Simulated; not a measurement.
# Effective band structure of La3ScCu8Si8 (La on 75 % of the Sc sites, one arrangement)

Aim: the bands of La3ScCu8Si8 (La on 75 % of the Sc sites, one arrangement) unfolded onto the small cell's zone, to see what the second element does to them. Spin–orbit coupling is left out of the bands unless a step names it.

Main program and level: unnamed code; DFT, PBEsol+U, plane-wave PAW, default files, scalar-relativistic.

The structure was built from a prototype and need not be the compound's stable phase.

## 1. Set-up

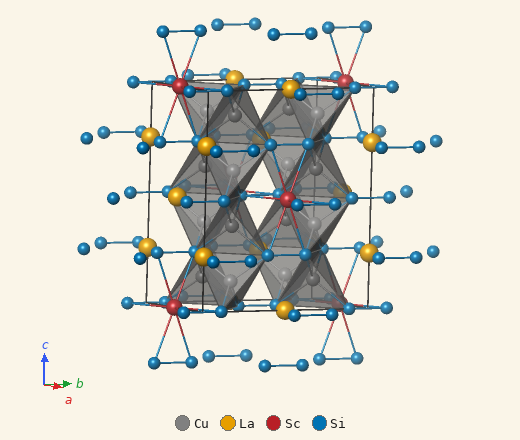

The starting structure, seen slightly off an axis (copper grey, lanthanum orange, scandium red, silicon blue). This picture shows the conventional cell, with its axes. Some periodic images of atoms are drawn too.

## 2. Relaxation

Atoms near a foreign or missing neighbour move off the ideal sites, so they are relaxed first.

File input.yaml:

```yaml
crystal:
  lattice:
    - [-4.0582738316, 4.0582738316, 0.0]
    - [2.0291369158, 6.0874107473, 4.9612773887]
    - [2.0291369158, 6.0874107473, -4.9612773887]
  atoms:
    - { symbol: Cu, position: [0.125, 0.375, 0.875] }
    - { symbol: Cu, position: [0.375, 0.625, 0.125] }
    - { symbol: Cu, position: [0.625, 0.875, 0.375] }
    - { symbol: Cu, position: [0.875, 0.125, 0.625] }
    - { symbol: Cu, position: [0.625, 0.375, 0.875] }
    - { symbol: Cu, position: [0.875, 0.625, 0.125] }
    - { symbol: Cu, position: [0.125, 0.875, 0.375] }
    - { symbol: Cu, position: [0.375, 0.125, 0.625] }
    - { symbol: La, position: [0.0, 0.0, 0.0] }
    - { symbol: Sc, position: [0.25, 0.25, 0.25] }
    - { symbol: La, position: [0.5, 0.5, 0.5] }
    - { symbol: La, position: [0.75, 0.75, 0.75] }
    - { symbol: Si, position: [0.0, 0.38646569, 0.61353431] }
    - { symbol: Si, position: [0.25, 0.63646569, 0.86353431] }
    - { symbol: Si, position: [0.5, 0.88646569, 0.11353431] }
    - { symbol: Si, position: [0.75, 0.13646569, 0.36353431] }
    - { symbol: Si, position: [0.0, 0.61353431, 0.38646569] }
    - { symbol: Si, position: [0.25, 0.86353431, 0.63646569] }
    - { symbol: Si, position: [0.5, 0.11353431, 0.88646569] }
    - { symbol: Si, position: [0.75, 0.36353431, 0.13646569] }
kpoints:
  mp_grid: { grid: [6, 6, 6] }
scf:
  occupations: { method: fermi_dirac, width: 0.05 }
  n_extra_bands: 22
hamiltonian:
  xc: pbesol
  pseudopotentials: { kind: paw }
  hubbard:
    projectors: ortho-atomic
    sites: [{ species: La, l: f, u_eff: 6 }]
output:
  forces: true
relax:
  f_tol: 0.04
  max_steps: 40
```

Command:

```
$ dft run input.yaml --threads 4 --pin off --max-ram 14336MiB --backend cpu --events-out ev --progress --plain --runs-dir out
```

Numbers of over 12 decimals in the logs are rounded to 6 here.

The program printed:

```text
scf.n_extra_bands = 22 over 114 filled bands (N_el = 228.0): the run solves 136 bands
Engine: dft, aarch64-unknown-linux-gnu
Pseudopotentials: kind: paw
Pseudopotential: Cu, paw, valence charge 19, recommended cutoff 420 eV (normal), Cu.paw
Pseudopotential: La, paw, valence charge 11, recommended cutoff 420 eV (normal), La.paw
Pseudopotential: Sc, paw, valence charge 11, recommended cutoff 420 eV (normal), Sc.paw
Pseudopotential: Si, paw, valence charge 4, recommended cutoff 420 eV (normal), Si.paw
Functional definition: PBEsol
  exchange = pbesol_x
  correlation = pbesol_c
Crystal: 20 atoms, lattice volume = 326.841 Å³
Basis set: ecut = 420 eV, 6375 PW (Γ), exchange–correlation on 80×120×120 points (8 copies of the dense FFT grid, shifted against one another)
Bands: 136, of which v1, the nominal top of the filled ones, is band 114 counted from 1 (113 counted from 0)
Symmetry: 8 space group operations
Space group: Immm (ITA 71), of the structure as read, at distance tolerance 6.9e-5 Å
k-points: 46 of 216
Non-local potential: Cu, projectors of the file, l = 0: 3, l = 1: 2, l = 2: 3, l = 3: 1
Non-local potential: La, projectors of the file, l = 0: 3, l = 1: 2, l = 2: 2, l = 3: 3
Non-local potential: Sc, projectors of the file, l = 0: 3, l = 1: 2, l = 2: 3, l = 3: 1
Non-local potential: Si, projectors of the file, l = 0: 2, l = 1: 2, l = 2: 2
PAW form: soft (Blöchl's): semilocal exchange-correlation on the pseudo side does not see the compensation charge
PAW frozen core: Cu, regenerated for the run's functional, and the local potential with it (the file was generated under x = pbe(κ = 0.804, μ = 0.219515), c = pbe(β = 0.066725))
PAW frozen core: La, regenerated for the run's functional, and the local potential with it (the file was generated under x = pbe(κ = 0.804, μ = 0.219515), c = pbe(β = 0.066725))
PAW frozen core: Sc, regenerated for the run's functional, and the local potential with it (the file was generated under x = pbe(κ = 0.804, μ = 0.219515), c = pbe(β = 0.066725))
PAW frozen core: Si, regenerated for the run's functional, and the local potential with it (the file was generated under x = pbe(κ = 0.804, μ = 0.219515), c = pbe(β = 0.066725))
PAW one-centre angular grid: Cu, 590 points (default); XC on 64 Gauss nodes
PAW one-centre angular grid: La, 590 points (default); XC on 64 Gauss nodes
PAW one-centre angular grid: Sc, 590 points (default); XC on 64 Gauss nodes
PAW one-centre angular grid: Si, 110 points (default); XC on 64 Gauss nodes
Initial density: superposition of atomic densities (chi_scale 0.1, normalization cell, long waves of neutral atoms under a Hubbard term (reshape's long-wave potential 0.02 eV rms, cloud 3.39 Å wide))
Initial wavefunctions: pseudopotential atomic-orbital guess
Functional: x = pbesol(κ = 0.804, μ = 0.123457), c = pbesol(β = 0.046)
SCF iter   1: F=—  HF=-78358.076321 eV  |F-HF|=—  |Δ(HF+E_count)|=         —  Δρ=6.46e-1  dr2=1.30e3  ethr=3.10e-3  ⟨swp⟩=6.8  Hψ=26726  notcnv=0
preconditioner: auto → Kerker (q_TF=auto, 2.569 Å⁻¹)  [metal: Δε(μ)=0.003 eV  Ē_g=6.608 eV  σ=0.050 eV  W_gap=0.02  n_scr=106 (ndim 8)  ℏωp=25.2 eV  f_vac=0.000  D(μ)=18.89/eV (n_scr^D=182)]
SCF iter   2: F=—  HF=-78509.392521 eV  |F-HF|=—  |Δ(HF+E_count)|=    1.51e2  Δρ=5.14e-1  dr2=4.51e2  ethr=3.10e-3  ⟨swp⟩=14.9  Hψ=40904  notcnv=0  defer=63
SCF iter   3: F=—  HF=-78300.255602 eV  |F-HF|=—  |Δ(HF+E_count)|=    2.09e2  Δρ=1.94e-1  dr2=7.53e1  ethr=3.10e-3  ⟨swp⟩=4.9  Hψ=21263  notcnv=0  defer=595
SCF iter   4: F=—  HF=-78287.657533 eV  |F-HF|=—  |Δ(HF+E_count)|=    1.26e1  Δρ=4.59e-2  dr2=7.96e0  ethr=3.10e-3  ⟨swp⟩=5.7  Hψ=15924  notcnv=0  defer=578
SCF iter   5: F=—  HF=-78288.550241 eV  |F-HF|=—  |Δ(HF+E_count)|=   8.93e-1  Δρ=5.43e-2  dr2=6.57e0  ethr=3.10e-3  ⟨swp⟩=9.5  Hψ=19601  notcnv=0  defer=579
SCF iter   6: F=—  HF=-78287.567548 eV  |F-HF|=—  |Δ(HF+E_count)|=   9.83e-1  Δρ=2.52e-2  dr2=1.43e0  ethr=2.88e-3  ⟨swp⟩=6.7  Hψ=10176  notcnv=0  defer=546
SCF iter   7: F=—  HF=-78287.337485 eV  |F-HF|=—  |Δ(HF+E_count)|=   2.30e-1  Δρ=9.46e-3  dr2=1.82e-1  ethr=6.29e-4  ⟨swp⟩=4.3  Hψ=10982  notcnv=0  defer=540
SCF iter   8: F=—  HF=-78287.329580 eV  |F-HF|=—  |Δ(HF+E_count)|=   7.90e-3  Δρ=4.90e-3  dr2=6.28e-2  ethr=7.97e-5  ⟨swp⟩=5.9  Hψ=13474  notcnv=0  defer=531
SCF iter   9: F=—  HF=-78287.322670 eV  |F-HF|=—  |Δ(HF+E_count)|=   6.91e-3  Δρ=2.27e-3  dr2=1.45e-2  ethr=2.75e-5  ⟨swp⟩=2.3  Hψ=8344  notcnv=0  defer=526
SCF iter  10: F=—  HF=-78287.320912 eV  |F-HF|=—  |Δ(HF+E_count)|=   1.76e-3  Δρ=4.95e-4  dr2=7.01e-4  ethr=6.34e-6  ⟨swp⟩=3.0  Hψ=10606  notcnv=0  defer=525
SCF iter  11: F=—  HF=-78287.320811 eV  |F-HF|=—  |Δ(HF+E_count)|=   1.01e-4  Δρ=9.02e-5  dr2=2.55e-5  ethr=3.08e-7  ⟨swp⟩=2.1  Hψ=9146  notcnv=0  defer=525
SCF iter  12: F=-78287.320807 eV  HF=-78287.320807 eV  |F-HF|=3.80e-7  |Δ(HF+E_count)|=   4.17e-6  Δρ=1.06e-5  dr2=3.15e-7  ethr=1.12e-8  ⟨swp⟩=5.4  Hψ=22893  notcnv=0
SCF 1 converged in 12 iterations: F = -78287.320807 eV  dr2 = 3.15e-7
  greatest PAW one-centre occupation: 1.000 electrons in one spin orbital (limit 2), on the Cu atom at site 7 (counted from 0), in its partial waves of l = 0
relax step   1: F+E_penalty+E_count = -78287.32080689 eV  Δ(F+E_penalty+E_count) = +0.000e0 eV  max|allowed force component| = 1.829e0 eV/Å  Δτ_max = 0.0000 Å  (12 SCF iters, dr2 threshold 4.00e-5 eV, accepted)
Initial density: handed on by an earlier stage of this run
Initial wavefunctions: those handed on with the density
iter 1 solved again at ethr=8.59e-5 eV; its pass at ethr=3.10e-3 eV (dr2=1.96e-1 eV) is discarded
SCF iter   1: F=—  HF=-78287.800695 eV  |F-HF|=—  |Δ(HF+E_count)|=         —  Δρ=4.41e-3  dr2=1.99e-1  ethr=8.59e-5  ⟨swp⟩=1.8  Hψ=19475  notcnv=0  defer=549
preconditioner: auto → Kerker (q_TF=auto, 2.569 Å⁻¹)  [metal: Δε(μ)=0.017 eV  Ē_g=7.941 eV  σ=0.050 eV  W_gap=0.08  n_scr=106 (ndim 8)  ℏωp=25.2 eV  f_vac=0.000  D(μ)=4.68/eV (n_scr^D=16)]
SCF iter   2: F=—  HF=-78287.777838 eV  |F-HF|=—  |Δ(HF+E_count)|=   2.29e-2  Δρ=2.67e-3  dr2=8.65e-2  ethr=8.59e-5  ⟨swp⟩=2.9  Hψ=6415  notcnv=0  defer=549
SCF iter   3: F=—  HF=-78287.779278 eV  |F-HF|=—  |Δ(HF+E_count)|=   1.44e-3  Δρ=6.35e-3  dr2=9.21e-2  ethr=3.79e-5  ⟨swp⟩=2.2  Hψ=9336  notcnv=0  defer=556
SCF iter   4: F=—  HF=-78287.760459 eV  |F-HF|=—  |Δ(HF+E_count)|=   1.88e-2  Δρ=8.39e-4  dr2=3.43e-3  ethr=3.79e-5  ⟨swp⟩=2.4  Hψ=8924  notcnv=0  defer=560
SCF iter   5: F=—  HF=-78287.759964 eV  |F-HF|=—  |Δ(HF+E_count)|=   4.95e-4  Δρ=3.07e-4  dr2=5.92e-4  ethr=1.50e-6  ⟨swp⟩=2.6  Hψ=11101  notcnv=0  defer=556
SCF iter   6: F=—  HF=-78287.759832 eV  |F-HF|=—  |Δ(HF+E_count)|=   1.32e-4  Δρ=1.08e-4  dr2=5.05e-5  ethr=2.60e-7  ⟨swp⟩=2.0  Hψ=9932  notcnv=0  defer=556
SCF iter   7: F=-78287.759821 eV  HF=-78287.759825 eV  |F-HF|=4.13e-6  |Δ(HF+E_count)|=   7.07e-6  Δρ=3.00e-5  dr2=3.32e-6  ethr=2.22e-8  ⟨swp⟩=4.3  Hψ=21278  notcnv=0
SCF 2 converged in 7 iterations: F = -78287.759821 eV  dr2 = 3.32e-6
relax step   2: F+E_penalty+E_count = -78287.75982083 eV  Δ(F+E_penalty+E_count) = -4.390e-1 eV  max|allowed force component| = 8.214e-1 eV/Å  Δτ_max = 0.0544 Å  (7 SCF iters, dr2 threshold 1.00e-4 eV, accepted)
SCF iter   1: F=—  HF=-78287.974201 eV  |F-HF|=—  |Δ(HF+E_count)|=         —  Δρ=7.00e-3  dr2=4.90e-1  ethr=1.86e-3  ⟨swp⟩=5.4  Hψ=15990  notcnv=0  defer=451
preconditioner: auto → Kerker (q_TF=auto, 2.569 Å⁻¹)  [metal: Δε(μ)=0.063 eV  Ē_g=7.985 eV  σ=0.050 eV  W_gap=0.30  n_scr=106 (ndim 8)  ℏωp=25.2 eV  f_vac=0.000  D(μ)=3.54/eV (n_scr^D=16)]
SCF iter   2: F=—  HF=-78287.914240 eV  |F-HF|=—  |Δ(HF+E_count)|=   6.00e-2  Δρ=4.14e-3  dr2=2.29e-1  ethr=2.15e-4  ⟨swp⟩=2.2  Hψ=7787  notcnv=0  defer=547
SCF iter   3: F=—  HF=-78287.931348 eV  |F-HF|=—  |Δ(HF+E_count)|=   1.71e-2  Δρ=1.19e-2  dr2=2.95e-1  ethr=1.01e-4  ⟨swp⟩=3.0  Hψ=9342  notcnv=0  defer=547
SCF iter   4: F=—  HF=-78287.867920 eV  |F-HF|=—  |Δ(HF+E_count)|=   6.34e-2  Δρ=1.04e-3  dr2=5.21e-3  ethr=1.01e-4  ⟨swp⟩=2.0  Hψ=8956  notcnv=0  defer=548
SCF iter   5: F=—  HF=-78287.867082 eV  |F-HF|=—  |Δ(HF+E_count)|=   8.38e-4  Δρ=3.64e-4  dr2=5.26e-4  ethr=2.29e-6  ⟨swp⟩=2.1  Hψ=12322  notcnv=0  defer=541
SCF iter   6: F=—  HF=-78287.866976 eV  |F-HF|=—  |Δ(HF+E_count)|=   1.06e-4  Δρ=1.67e-4  dr2=9.12e-5  ethr=2.31e-7  ⟨swp⟩=2.0  Hψ=10057  notcnv=0  defer=541
SCF iter   7: F=-78287.866944 eV  HF=-78287.866968 eV  |F-HF|=2.33e-5  |Δ(HF+E_count)|=   8.39e-6  Δρ=7.86e-5  dr2=2.02e-5  ethr=1.85e-8  ⟨swp⟩=5.0  Hψ=22354  notcnv=0
SCF 3 converged in 7 iterations: F = -78287.866944 eV  dr2 = 2.02e-5
  greatest PAW one-centre occupation: 1.000 electrons in one spin orbital (limit 2), on the Cu atom at site 5 (counted from 0), in its partial waves of l = 0
relax step   3: F+E_penalty+E_count = -78287.86694436 eV  Δ(F+E_penalty+E_count) = -1.071e-1 eV  max|allowed force component| = 5.669e-1 eV/Å  Δτ_max = 0.1100 Å  (7 SCF iters, dr2 threshold 4.22e-5 eV, accepted)
SCF iter   1: F=—  HF=-78287.966939 eV  |F-HF|=—  |Δ(HF+E_count)|=         —  Δρ=3.64e-3  dr2=2.03e-1  ethr=5.55e-4  ⟨swp⟩=5.4  Hψ=13715  notcnv=0  defer=533
preconditioner: auto → Kerker (q_TF=auto, 2.569 Å⁻¹)  [metal: Δε(μ)=0.067 eV  Ē_g=7.969 eV  σ=0.050 eV  W_gap=0.32  n_scr=106 (ndim 8)  ℏωp=25.2 eV  f_vac=0.000  D(μ)=3.73/eV (n_scr^D=16)]
SCF iter   2: F=—  HF=-78287.945950 eV  |F-HF|=—  |Δ(HF+E_count)|=   2.10e-2  Δρ=2.22e-3  dr2=9.08e-2  ethr=8.89e-5  ⟨swp⟩=2.0  Hψ=7682  notcnv=0  defer=533
SCF iter   3: F=—  HF=-78287.929873 eV  |F-HF|=—  |Δ(HF+E_count)|=   1.61e-2  Δρ=1.21e-3  dr2=8.27e-3  ethr=3.98e-5  ⟨swp⟩=2.3  Hψ=9509  notcnv=0  defer=533
SCF iter   4: F=—  HF=-78287.929622 eV  |F-HF|=—  |Δ(HF+E_count)|=   2.51e-4  Δρ=1.14e-3  dr2=3.06e-3  ethr=3.63e-6  ⟨swp⟩=2.2  Hψ=10049  notcnv=0  defer=533
SCF iter   5: F=—  HF=-78287.929044 eV  |F-HF|=—  |Δ(HF+E_count)|=   5.78e-4  Δρ=3.75e-4  dr2=4.60e-4  ethr=1.34e-6  ⟨swp⟩=2.0  Hψ=11343  notcnv=0  defer=534
SCF iter   6: F=—  HF=-78287.928956 eV  |F-HF|=—  |Δ(HF+E_count)|=   8.80e-5  Δρ=1.16e-4  dr2=6.25e-5  ethr=2.84e-8  ⟨swp⟩=4.0  Hψ=29700  notcnv=0
SCF iter   7: F=-78287.928943 eV  HF=-78287.928945 eV  |F-HF|=2.18e-6  |Δ(HF+E_count)|=   1.08e-5  Δρ=2.54e-5  dr2=3.23e-6  ethr=2.74e-8  ⟨swp⟩=4.0  Hψ=19489  notcnv=0
SCF 4 converged in 7 iterations: F = -78287.928943 eV  dr2 = 3.23e-6
relax step   4: F+E_penalty+E_count = -78287.92894278 eV  Δ(F+E_penalty+E_count) = -6.200e-2 eV  max|allowed force component| = 2.021e-2 eV/Å  Δτ_max = 0.0734 Å  (7 SCF iters, dr2 threshold 6.48e-5 eV, accepted)
iter 1 solved again at ethr=1.41e-9 eV; its pass at ethr=3.10e-3 eV (dr2=3.22e-6 eV) is discarded
SCF iter   1: F=—  HF=-78287.928945 eV  |F-HF|=—  |Δ(HF+E_count)|=         —  Δρ=2.53e-5  dr2=3.22e-6  ethr=1.41e-9  ⟨swp⟩=1.3  Hψ=15368  notcnv=0  defer=534
preconditioner: auto → Kerker (q_TF=auto, 2.569 Å⁻¹)  [metal: Δε(μ)=0.068 eV  Ē_g=7.976 eV  σ=0.050 eV  W_gap=0.32  n_scr=106 (ndim 8)  ℏωp=25.2 eV  f_vac=0.000  D(μ)=3.67/eV (n_scr^D=16)]
SCF iter   2: F=—  HF=-78287.928945 eV  |F-HF|=—  |Δ(HF+E_count)|=   1.93e-7  Δρ=2.47e-5  dr2=2.16e-6  ethr=1.41e-9  ⟨swp⟩=2.0  Hψ=8241  notcnv=0  defer=534
SCF iter   3: F=—  HF=-78287.928945 eV  |F-HF|=—  |Δ(HF+E_count)|=   1.68e-7  Δρ=1.68e-5  dr2=1.27e-6  ethr=9.45e-10  ⟨swp⟩=2.0  Hψ=8287  notcnv=0  defer=534
SCF iter   4: F=-78287.928944 eV  HF=-78287.928944 eV  |F-HF|=7.79e-8  |Δ(HF+E_count)|=   2.38e-7  Δρ=2.07e-6  dr2=8.82e-8  ethr=4.39e-11  ⟨swp⟩=4.0  Hψ=29873  notcnv=0
SCF 5 converged in 4 iterations: F = -78287.928944 eV  dr2 = 8.82e-8
relax step   5: F+E_penalty+E_count = -78287.92894429 eV  Δ(F+E_penalty+E_count) = -1.503e-6 eV  max|allowed force component| = 2.041e-2 eV/Å  Δτ_max = 0.0000 Å  (4 SCF iters, accepted)
NSCF: frozen V_eff on 46 k-points
the band table was solved once a step of the walk had ended and its energy, with any forces and stress, was formed, with the checks that follow a solve (21410 applications of the Hamiltonian). They found nothing against the state; the energy, forces and stress were not computed again (output.eigenvalues in the input reference)
SCF converged after 4 iterations
Free energy (F): -78287.928944 eV
Harris-Foulkes:  -78287.928944 eV  (|F-HF|=7.79e-8)
Internal energy: -78287.895805 eV  (E = F + TS)
E sigma→0 (E₀):  -78287.912375 eV
Entropy (-TS):   -0.033139 eV (-1.657 meV/atom)
Fermi energy:    12.896876 eV
--- Per-component energies (eV) ---
  E_band       = -3526.057174
  E_kinetic    = 3576.720727
  E_local      = -46731.544506  (includes V_loc(G=0)·N_el)
  E_nonlocal   = 3678.992754
  E_hartree    = 20861.621445
  E_xc         = -1685.686234
  E_vxc        = -1891.177976  (∫ρ·V_xc dr)
  E_hubbard    = 0.851262  (on-site DFT+U / exact-exchange correction)
  E_vhub       = 0.845176  (the Hubbard potential's part of the band-sum identity)
  E_paw        = -33894.176760  (= ΣΔE_a)
  E_vpaw       = -3883.139232  (= ΣTr[D̂ρ^β])
  E_aug_tail   = 0.002169  (compensation charges beyond the density's cutoff)
  E_ewald      = -24097.216317
  E_core_change = 2.539656  (= ΣΔE_core)
  E_smearing   = -0.033139  (= −TS)
  E_closure    = 0.000000  (closes the sum)
  Σ components = -78287.928944   (vs F -78287.928944, Δ=0.00e0)
--- Forces (eV/Å), atoms counted from 1 ---
  atom   1  Cu     0.00058210     0.01464112     0.00562194
  atom   2  Cu    -0.00058210    -0.01464112     0.00562194
  atom   3  Cu     0.01464112     0.00058210    -0.00562194
  atom   4  Cu    -0.01464112    -0.00058210    -0.00562194
  atom   5  Cu     0.01464112     0.00058210     0.00562194
  atom   6  Cu    -0.01464112    -0.00058210     0.00562194
  atom   7  Cu     0.00058210     0.01464112    -0.00562194
  atom   8  Cu    -0.00058210    -0.01464112    -0.00562194
  atom   9  La    -0.02041076    -0.02041076     0.00000000
  atom  10  Sc     0.00000000     0.00000000     0.00000000
  atom  11  La     0.02041076     0.02041076     0.00000000
  atom  12  La     0.00000000     0.00000000     0.00000000
  atom  13  Si     0.00732399     0.00732399    -0.00765392
  atom  14  Si     0.00000000     0.00000000    -0.00196223
  atom  15  Si    -0.00732399    -0.00732399    -0.00765392
  atom  16  Si     0.00000000     0.00000000    -0.01607762
  atom  17  Si     0.00732399     0.00732399     0.00765392
  atom  18  Si     0.00000000     0.00000000     0.00196223
  atom  19  Si    -0.00732399    -0.00732399     0.00765392
  atom  20  Si     0.00000000     0.00000000     0.01607762
  max |Σ_I F_I| component: 6.94e-18 eV/Å
--- Band table (eV; the first three rows and the last of 46) ---
  k-point 0: bands = [... 110 lower, 11.9606, 12.3586, 12.4276, 13.0921, 13.1876, 13.7660, 13.8156, 14.1071, ... 18 higher]
  k-point 1: bands = [... 110 lower, 11.9731, 12.0149, 12.5204, 12.6809, 13.5541, 13.6289, 13.9287, 14.0212, ... 18 higher]
  k-point 2: bands = [... 110 lower, 11.6518, 11.9989, 12.0878, 12.6306, 13.2929, 13.3893, 13.9956, 14.1117, ... 18 higher]
  k-point 45: bands = [... 110 lower, 12.5820, 12.5862, 12.6565, 12.6640, 13.1611, 13.2094, 13.8564, 13.8713, ... 18 higher]
Occupation matrices written to <dir>
--- Relaxed structure (5 steps of the walk, 5 accepted, 0 SCFs on fresh bases) ---
  F+E_penalty+E_count = -78287.92894429 eV   max|allowed force component| = 2.041e-2 eV/Å
  atoms:
    - { symbol: Cu, position: [0.122742, 0.374156, 0.879693] }
    - { symbol: Cu, position: [0.377258, 0.620307, 0.125844] }
    - { symbol: Cu, position: [0.623409, 0.879693, 0.374156] }
    - { symbol: Cu, position: [0.876591, 0.125844, 0.620307] }
    - { symbol: Cu, position: [0.623409, 0.374156, 0.879693] }
    - { symbol: Cu, position: [0.876591, 0.620307, 0.125844] }
    - { symbol: Cu, position: [0.122742, 0.879693, 0.374156] }
    - { symbol: Cu, position: [0.377258, 0.125844, 0.620307] }
    - { symbol: La, position: [-0.000692201, 0.000692201, 0.000692201] }
    - { symbol: Sc, position: [0.250000, 0.25, 0.25] }
    - { symbol: La, position: [0.500692, 0.499308, 0.499308] }
    - { symbol: La, position: [0.750000, 0.75, 0.75] }
    - { symbol: Si, position: [0.00394932, 0.373673, 0.618429] }
    - { symbol: Si, position: [0.250000, 0.627083, 0.872917] }
    - { symbol: Si, position: [0.496051, 0.881571, 0.126327] }
    - { symbol: Si, position: [0.750000, 0.129883, 0.370117] }
    - { symbol: Si, position: [0.00394932, 0.618429, 0.373673] }
    - { symbol: Si, position: [0.250000, 0.872917, 0.627083] }
    - { symbol: Si, position: [0.496051, 0.126327, 0.881571] }
    - { symbol: Si, position: [0.750000, 0.370117, 0.129883] }
```

Run time: 6 min. Hardware: 4 threads of Arm Neoverse V1, shared host; peak memory 3.3 GiB.

The steps of the relaxation:

```csv
step,energy less that of the first step (eV),largest force component (eV/Å)
1,0.0000,1.8294
2,-0.4390,0.8214
3,-0.5461,0.5669
4,-0.6081,0.0202
5,-0.6081,0.0204
```

Forces are held to the 8 operations that the run works with; a distortion that breaks them can't arise in this run.

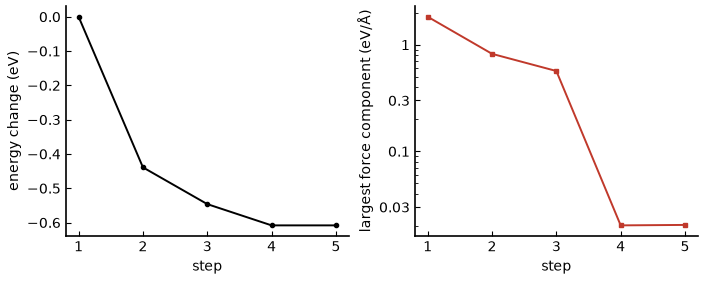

Energy and largest force along the relaxation.

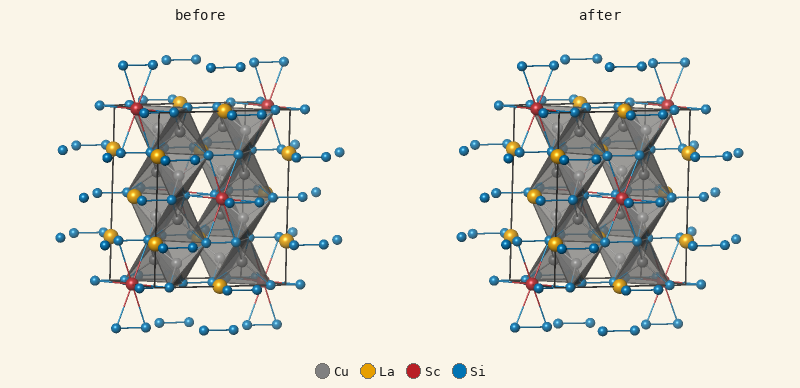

The structure before and after the relaxation, drawn at the same scale.

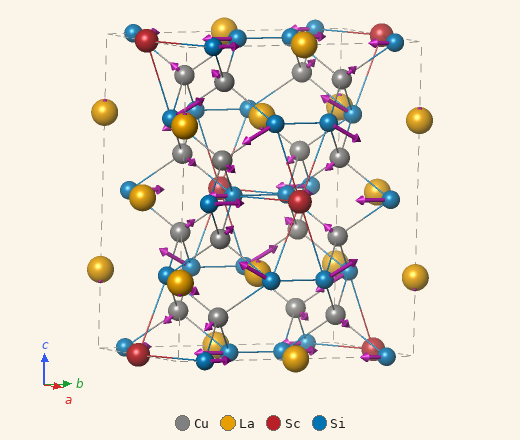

Displacements in the relaxation, exaggerated; the longest in the cell stands for 0.10 Å. Some periodic images of atoms are drawn too.

The atoms that moved most (Å):

```csv
atom,dx,dy,dz,length
Si17,-0.032,-0.032,0.088,0.099
Si13,-0.032,-0.032,-0.088,0.099
Si19,0.032,0.032,0.088,0.099
Si15,0.032,0.032,-0.088,0.099
Si14,0.000,0.000,-0.093,0.093
Si18,0.000,0.000,0.093,0.093
Si20,0.000,0.000,0.065,0.065
Si16,0.000,0.000,-0.065,0.065
```

Numbers from this step:

```yaml
free_energy: -78287.9289 eV
energy_at_zero_smearing: -78287.9124 eV
smearing_term_ts: 0.03314 eV
fermi_energy: 12.90 eV
symmetry_operations: 8
```

The relaxation ends 30 meV an atom lower, with a largest force component of 0.020 eV/Å.

(Continued in part 2 of 3.)

[Logs are printed without paths, hosts, clocks, repeated set-up lines and the standing remarks that a program may print on its own settings, such as how far it seeks lower states.]

[Hosts, paths, dates, database ids (printed as entryN), source tags and the programs' standing remarks are cut or masked in the printed files.]

[Maps of the electrostatic potential energy from the program leave out the sawtooth potential of an applied field or a dipole correction, so their vacuum need not be flat; work functions include it.]
